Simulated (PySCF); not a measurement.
# C₇H₆F₂O: a tour of settings

Aim: see how C₇H₆F₂O (`Oc1cccc(C(F)F)c1`) answers to the choice of functional, basis, grid and SCF options, and what happens with inputs that are wrong on purpose.

Computed with PySCF 2.14.0, with density-fitted response routines of our own, on a single molecule in the gas phase. Atoms are numbered from 0 throughout.

### 1 The molecule as given

16 atoms, charge 0, multiplicity 1; geometry from: GFN2-xTB.

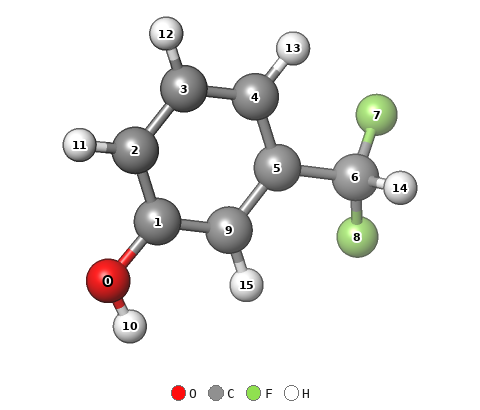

As it starts; oxygen red, carbon grey, fluorine green, hydrogen white, atoms numbered; sticks join atoms by distance.

### 2 TDDFT and polarisability: PBE0/def2-SVPD

Job settings and geometry (Å):

```
{"job": {"kind": "uv", "xc": "PBE0", "basis": "def2-SVPD", "nstates": 1, "ntriplets": 0, "tda": false, "scf": {"level_shift": 0.2}}, "charge": 0, "multiplicity": 1}
O     -1.969966    -2.119648     0.498596
C     -1.274951    -0.987250     0.233411
C     -1.987918     0.174823    -0.051754
C     -1.311969     1.345743    -0.330098
C      0.072676     1.381992    -0.321595
C      0.781764     0.225217    -0.034182
C      2.288111     0.259483     0.000778
F      2.792759     1.092160    -0.942868
F      2.827213    -0.960722    -0.246119
C      0.114510    -0.958302     0.243221
H     -1.364289    -2.853735     0.660104
H     -3.065153     0.132960    -0.051557
H     -1.867890     2.241984    -0.557676
H      0.600225     2.295575    -0.545309
H      2.681741     0.596480     0.976752
H      0.675539    -1.857815     0.456886
```

Method: TDDFT PBE0/def2-SVPD, vertical, gas phase, core orbitals frozen in the response.

Command:

```sh
OMP_NUM_THREADS=1 python probes_run.py task.json out
```

One launch serves the whole session: the jobs run in the order shown.

What it wrote:

```text
final grid: 145104 points
cycle   1  E = -544.1530704753  dE =  1.819e+00  |g| = 8.870e-01  |ddm| = 1.056e+01
cycle   2  E = -544.1746363125  dE = -2.157e-02  |g| = 9.179e-01  |ddm| = 3.305e+00
cycle   3  E = -544.3087445884  dE = -1.341e-01  |g| = 1.369e-01  |ddm| = 1.602e+00
cycle   4  E = -544.3125908730  dE = -3.846e-03  |g| = 3.130e-02  |ddm| = 3.869e-01
cycle   5  E = -544.3127973046  dE = -2.064e-04  |g| = 5.755e-03  |ddm| = 1.048e-01
cycle   6  E = -544.3128047428  dE = -7.438e-06  |g| = 3.163e-03  |ddm| = 2.962e-02
cycle   7  E = -544.3128069117  dE = -2.169e-06  |g| = 8.707e-04  |ddm| = 1.188e-02
cycle   8  E = -544.3128070981  dE = -1.864e-07  |g| = 2.487e-04  |ddm| = 3.151e-03
cycle   9  E = -544.3128071205  dE = -2.236e-08  |g| = 9.757e-05  |ddm| = 1.107e-03
cycle  10  E = -544.3128071247  dE = -4.174e-09  |g| = 2.631e-05  |ddm| = 4.504e-04
cycle  11  E = -544.3128071253  dE = -5.821e-10  |g| = 1.189e-05  |ddm| = 1.666e-04
level shift removed, Fock matrix diagonalised once more
converged SCF energy = -544.3128071253

Static polarisability (au): isotropic 85.475, principal 54.037 96.663 105.727

Singlet excitations
state   eV       nm        f      main configurations
  1   5.1012    243.0   0.04283   H->L 0.81, H-1->L+1 0.16
```

Run time: 2.3 min. Hardware: 1 thread, shared host.

The orbitals next to the gap, with their largest atomic shares:

| orbital | eV | atoms |
| --- | --- | --- |
| HOMO−3 | -10.13 | O0 24 %, C4 17 %, C5 14 % |
| HOMO−2 | -9.66 | C6 15 %, F7 14 %, F8 14 % |
| HOMO−1 | -7.80 | C3 21 %, C9 20 %, C2 20 % |
| HOMO | -6.94 | C4 20 %, O0 20 %, C1 17 % |
| LUMO | -0.80 | C5 20 %, C2 18 %, C9 16 % |
| LUMO+1 | -0.29 | C4 21 %, C1 20 %, C3 16 % |
| LUMO+2 | 0.36 | O0 36 %, H10 24 %, H15 12 % |

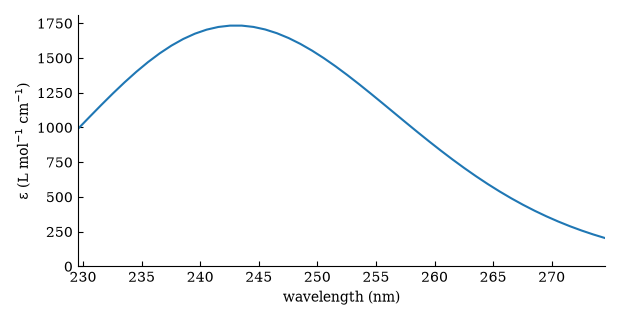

Absorption spectrum: each of the 1 states is a Gaussian band of 0.4 eV half-width at 1/e. Beyond the last state computed it falls off for lack of states.

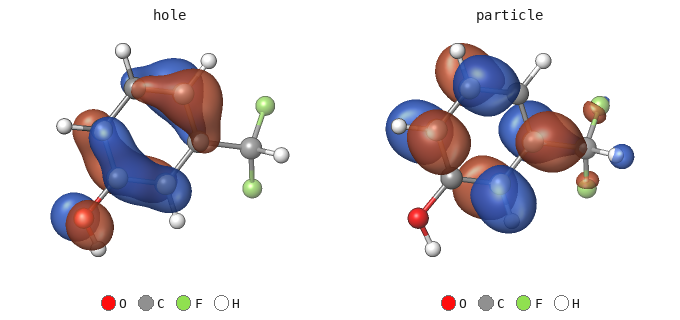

Leading natural transition orbitals of singlet state 1: the electron leaves the hole (left) for the particle orbital (right).

Ground-state properties from the same run:

| property | computed |
| --- | --- |
| dipole moment (D) | 1.76 |
| polarisability (Å³) | 12.67 |
| HOMO–LUMO gap (eV) | 6.13 |
| −ε(HOMO) (eV) | 6.94 |

The fields below are evaluated on a grid from the run's orbitals.

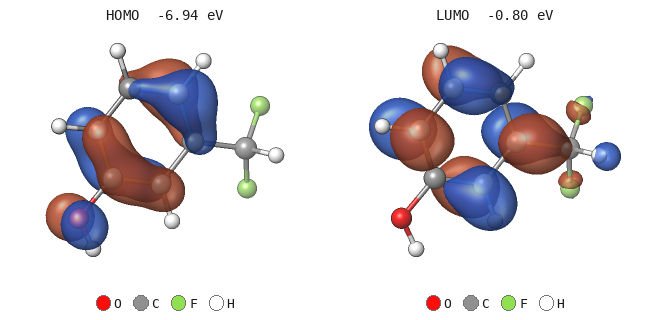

Frontier orbitals at PBE0/def2-SVPD; each surface holds 70 % of the orbital's density, blue and red mark the sign.

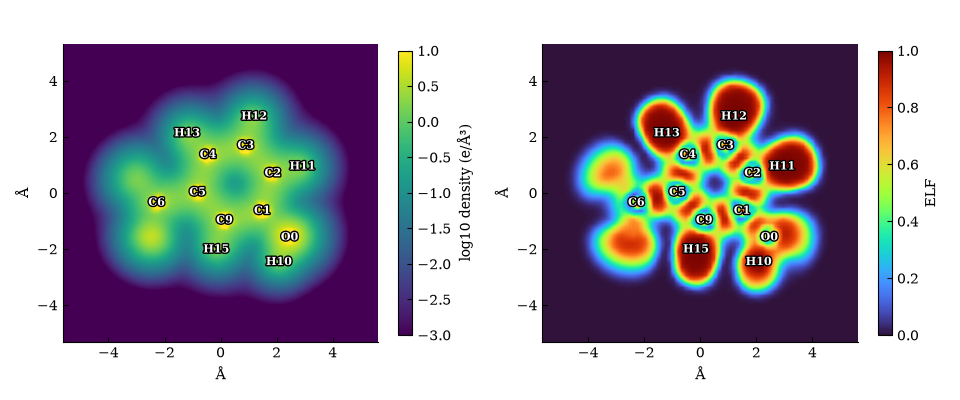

Density (left) and ELF (right) in a plane through or near 13 of the atoms.

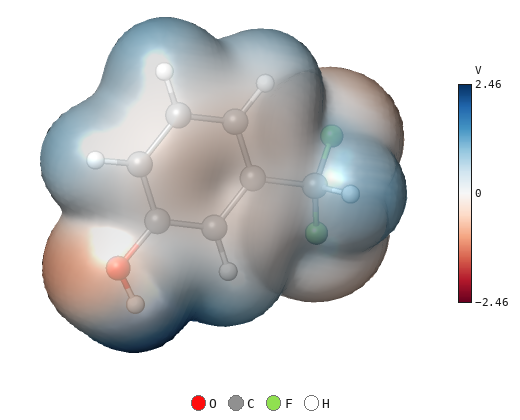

Electrostatic potential on the surface of density 0.002 e/bohr³; red is low, blue high. It runs from -0.95 V near O0 to 2.46 V near H10.

### 3 Indirect couplings: B97-D/STO-3G

The job, as its differences from that of step 2:

```diff
@@ -1,2 +1,2 @@
-{"job": {"kind": "uv", "xc": "PBE0", "basis": "def2-SVPD", "nstates": 1, "ntriplets": 0, "tda": false, "scf": {"level_shift": 0.2}}, "charge": 0, "multiplicity": 1}
+{"job": {"kind": "j", "xc": "B97-D", "basis": "STO-3G"}, "charge": 0, "multiplicity": 1}
 O     -1.969966    -2.119648     0.498596
```

Method: B97-D/STO-3G indirect spin-spin coupling, non-relativistic, gas phase.

What it wrote:

```text
coarse grid: 14584 points
cycle   1  E = -537.6508590278  dE =  1.889e+00  |g| = 6.985e-01  |ddm| = 5.744e+00
cycle   2  E = -537.3688237201  dE =  2.820e-01  |g| = 1.253e+00  |ddm| = 2.451e+00
cycle   3  E = -537.7948028246  dE = -4.260e-01  |g| = 2.281e-01  |ddm| = 1.698e+00
cycle   4  E = -537.8127279178  dE = -1.793e-02  |g| = 7.739e-02  |ddm| = 4.812e-01
cycle   5  E = -537.8146105331  dE = -1.883e-03  |g| = 3.089e-02  |ddm| = 1.463e-01
cycle   6  E = -537.8149081328  dE = -2.976e-04  |g| = 8.700e-03  |ddm| = 5.025e-02
cycle   7  E = -537.8149333410  dE = -2.521e-05  |g| = 2.692e-03  |ddm| = 1.445e-02
cycle   8  E = -537.8149356168  dE = -2.276e-06  |g| = 5.489e-04  |ddm| = 4.117e-03
final grid: 145104 points
cycle   9  E = -537.7565854933  dE =  1.419e-05  |g| = 1.729e-02  |ddm| = 4.578e-02
cycle  10  E = -537.7564769331  dE =  1.086e-04  |g| = 2.522e-02  |ddm| = 5.806e-02
cycle  11  E = -537.7566726814  dE = -1.957e-04  |g| = 4.587e-03  |ddm| = 3.818e-02
cycle  12  E = -537.7566808735  dE = -8.192e-06  |g| = 6.056e-04  |ddm| = 7.949e-03
cycle  13  E = -537.7566809940  dE = -1.206e-07  |g| = 1.480e-04  |ddm| = 1.010e-03
cycle  14  E = -537.7566810013  dE = -7.223e-09  |g| = 3.100e-05  |ddm| = 2.401e-04
cycle  15  E = -537.7566810015  dE = -2.422e-10  |g| = 1.607e-05  |ddm| = 5.867e-05
converged SCF energy = -537.7566810015

Indirect spin-spin couplings (Hz)
  i      j    bonds     total        FC       PSO       DSO        SD
  0 O   10 H    1     10.330    15.337    -4.225    -0.782         -
  0 O   11 H    3      0.839     0.729     0.144    -0.035         -
  0 O   12 H    4     -0.670    -0.823    -0.026     0.179         -
  0 O   13 H    5      0.231     0.052    -0.004     0.182         -
  0 O   14 H    5      0.163     0.061     0.006     0.096         -
  0 O   15 H    3     -0.346    -0.791     0.480    -0.035         -
  1 C    7 F    4      0.297     0.046     0.331    -0.165     0.085
  1 C    8 F    4      0.349     0.283     0.139    -0.088     0.016
  1 C   10 H    2     -5.457    -4.002    -1.040    -0.415         -
  1 C   11 H    2     -4.786    -3.867    -0.800    -0.119         -
  1 C   12 H    3      5.406     5.801     0.008    -0.403         -
  1 C   13 H    4     -1.659    -1.418     0.093    -0.334         -
  1 C   14 H    4     -0.821    -0.691     0.033    -0.162         -
  1 C   15 H    2     -4.033    -3.102    -0.852    -0.078         -
  2 C   10 H    3      4.845     5.723    -0.168    -0.710         -
  2 C   11 H    1    121.161   120.185    -0.188     1.164         -
  2 C   12 H    2     -3.258    -1.968    -1.018    -0.273         -
  2 C   13 H    3      4.410     4.911    -0.055    -0.446         -
  2 C   14 H    5      0.891     1.083     0.004    -0.196         -
  2 C   15 H    3      2.718     3.164     0.001    -0.447         -
  3 C    7 F    4      0.300     0.222     0.200    -0.136     0.014
  3 C    8 F    4      0.393     0.095     0.385    -0.217     0.129
  3 C   10 H    4      0.507     0.904     0.045    -0.442         -
  3 C   11 H    2     -4.095    -2.778    -1.020    -0.297         -
  3 C   12 H    1    120.732   119.935    -0.290     1.087         -
  3 C   13 H    2     -3.193    -1.967    -0.976    -0.249         -
  3 C   14 H    4     -1.060    -0.870     0.011    -0.202         -
  3 C   15 H    4     -1.609    -1.265     0.052    -0.396         -
  4 C    7 F    3     -0.429    -0.275    -0.190     0.195    -0.159
  4 C    8 F    3     -1.146    -1.559     0.759    -0.231    -0.115
  4 C   10 H    5     -0.636    -0.343     0.018    -0.310         -
  4 C   11 H    3      4.410     4.925    -0.059    -0.457         -
  4 C   12 H    2     -3.484    -2.254    -0.978    -0.252         -
  4 C   13 H    1    123.872   122.905    -0.273     1.240         -
  4 C   14 H    3      1.261     1.345    -0.053    -0.030         -
  4 C   15 H    3      3.865     4.365    -0.068    -0.432         -
  5 C    7 F    2      7.188     6.777    -0.569     0.226     0.754
  5 C    8 F    2      7.994     6.704     0.189     0.223     0.879
  5 C   10 H    4     -0.425    -0.297     0.059    -0.186         -
  5 C   11 H    4     -1.866    -1.557     0.043    -0.352         -
  5 C   12 H    3      4.651     5.077    -0.025    -0.401         -
  5 C   13 H    2     -2.893    -1.777    -1.030    -0.086         -
  5 C   14 H    2      0.930     0.689     0.077     0.164         -
  5 C   15 H    2     -3.763    -2.635    -1.078    -0.050         -
  6 C    7 F    1   -243.832  -224.125   -23.607     1.508     2.392
  6 C    8 F    1   -242.427  -222.753   -23.629     1.510     2.445
  6 C   12 H    4      0.219     0.374     0.067    -0.223         -
  6 C   13 H    3      2.048     1.828    -0.017     0.237         -
  6 C   14 H    1    115.124   113.578    -0.165     1.711         -
  6 C   15 H    3      2.160     1.966    -0.037     0.231         -
  7 F    8 F    2    178.830   -31.850   135.131     0.265    75.284
  7 F    9 C    3     -1.390    -1.371     0.534    -0.199    -0.354
  7 F   11 H    6     -0.419     0.007     0.459    -0.877    -0.007
  7 F   12 H    5     -0.315     0.001     0.256    -0.582     0.009
  7 F   13 H    4      0.411    -0.428    -0.597     1.394     0.041
  7 F   14 H    2     27.707    25.380     5.234    -0.132    -2.775
  7 F   15 H    4      0.359     0.104     1.467    -1.006    -0.206
  8 F    9 C    3      0.055     0.207    -0.246     0.238    -0.143
  8 F   11 H    6     -0.487     0.032     0.452    -0.910    -0.061
  8 F   12 H    5     -0.174     0.114     0.736    -1.009    -0.016
  8 F   13 H    4      0.360     0.073     1.480    -1.104    -0.089
  8 F   14 H    2     27.470    25.192     5.169    -0.115    -2.775
  8 F   15 H    4     -0.258    -0.962    -1.039     1.656     0.087
  9 C   10 H    3     -0.032     0.264    -0.557     0.262         -
  9 C   11 H    3      3.349     3.802     0.005    -0.458         -
  9 C   12 H    4     -1.907    -1.553     0.040    -0.394         -
  9 C   13 H    3      4.206     4.697    -0.058    -0.432         -
  9 C   14 H    3      1.417     1.526    -0.035    -0.074         -
  9 C   15 H    1    120.363   119.241    -0.234     1.357         -
 10 H   11 H    4     -3.101    -0.608     0.188    -2.681         -
 10 H   12 H    5     -0.762     0.683     0.266    -1.711         -
 10 H   13 H    6     -0.887     0.216     0.240    -1.343         -
 10 H   14 H    6     -0.305     0.021     0.111    -0.437         -
 10 H   15 H    4      3.321     1.225    -0.577     2.673         -
 11 H   12 H    3      5.076     5.617    -0.225    -0.316         -
 11 H   13 H    4     -0.962     0.507     0.247    -1.716         -
 11 H   14 H    6     -1.439    -0.621     0.203    -1.021         -
 12 H   13 H    3      4.459     4.872    -0.241    -0.171         -
 12 H   14 H    5     -0.398     0.331     0.185    -0.914         -
 12 H   15 H    5     -0.782     0.688     0.301    -1.771         -
 13 H   14 H    4     -0.535    -0.625    -0.005     0.095         -
 13 H   15 H    4     -0.973     0.565     0.271    -1.810         -
 14 H   15 H    4     -0.801    -0.623     0.051    -0.230         -
```

Run time: 33 s. Hardware: 1 thread, shared host.

This basis has no tight s functions, so the Fermi-contact terms are rough.

A choice of the couplings up to four bonds, sorted by the number of bonds, with means over like pairs; isotopes 13C, 19F, 1H, 17O:

| pair | bonds | J (Hz) | Fermi contact (Hz) | dihedral (°) |
| --- | --- | --- | --- | --- |
| C6–F7 | 1 | -243.1 | -223.4 | – |
| C4–H13 | 1 | 123.9 | 122.9 | – |
| C2–H11 | 1 | 121.2 | 120.2 | – |
| C3–H12 | 1 | 120.7 | 119.9 | – |
| C9–H15 | 1 | 120.4 | 119.2 | – |
| C6–H14 | 1 | 115.1 | 113.6 | – |
| O0–H10 | 1 | 10.3 | 15.3 | – |
| F7–F8 | 2 | 178.8 | -31.9 | – |
| F7–H14 | 2 | 27.6 | 25.3 | – |
| C5–F7 | 2 | 7.6 | 6.7 | – |
| C1–H10 | 2 | -5.5 | -4.0 | – |
| C1–H11 | 2 | -4.8 | -3.9 | – |
| C3–H11 | 2 | -4.1 | -2.8 | – |
| C1–H15 | 2 | -4.0 | -3.1 | – |
| C5–H15 | 2 | -3.8 | -2.6 | – |
| C4–H12 | 2 | -3.5 | -2.3 | – |
| C1–H12 | 3 | 5.4 | 5.8 | 180 |
| H11–H12 | 3 | 5.1 | 5.6 | 0 |
| C2–H10 | 3 | 4.8 | 5.7 | 179 |
| C5–H12 | 3 | 4.7 | 5.1 | -180 |
| H12–H13 | 3 | 4.5 | 4.9 | 0 |
| C2–H13 | 3 | 4.4 | 4.9 | 180 |
| C4–H11 | 3 | 4.4 | 4.9 | 180 |
| C9–H13 | 3 | 4.2 | 4.7 | -179 |
| C4–H15 | 3 | 3.9 | 4.4 | 179 |
| H10–H15 | 4 | 3.3 | 1.2 | – |
| H10–H11 | 4 | -3.1 | -0.6 | – |
| C9–H12 | 4 | -1.9 | -1.6 | – |
| C5–H11 | 4 | -1.9 | -1.6 | – |
| C1–H13 | 4 | -1.7 | -1.4 | – |
| C3–H15 | 4 | -1.6 | -1.3 | – |
| C3–H14 | 4 | -1.1 | -0.9 | – |

The spin-dipole term was solved for some atoms only; pairs without it lack that part.

The response was solved for the nuclei of F, H alone, so couplings that need other nuclei can be missing.

Quadrupole couplings from the field gradients of the same density:

| atom | isotope | eQq/h (MHz) | η |
| --- | --- | --- | --- |
| O0 | 17O | -12.1 | 0.82 |

[end of part 1 of 2]
